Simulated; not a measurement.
# The band structure of HfSeS

Two layers of HfSeS; a = 3.675 Å in the plane. The bands below were calculated with the PBE functional (a plane-wave cutoff of 420 eV and 6 × 6 × 1 k-points). Dots are the computed points. Zero is the top of the valence band.

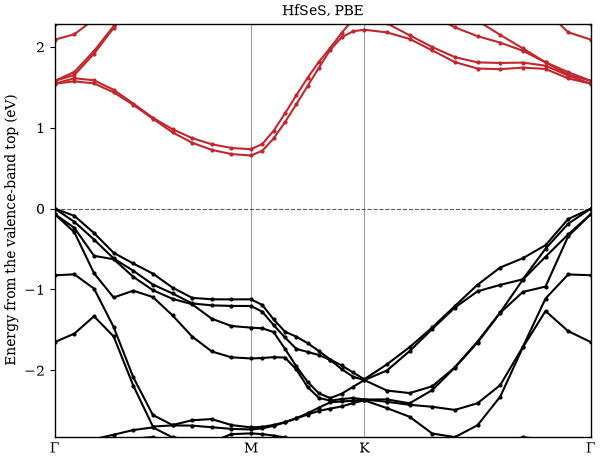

**Where on the path is the highest filled state?** At Γ.

**Where does the lowest empty state lie?** At M.

**Is the gap on this path direct, and how large is it?** Indirect, 0.66 eV; the smallest vertical gap is 1.54 eV.

Spin–orbit coupling is left out.

The run (SCF and bands, PBE, HfSeS, 6 atoms, k-mesh 6×6×1, cutoff 420 eV) took 9.1 s on 4 threads of Arm Neoverse V1, shared host.
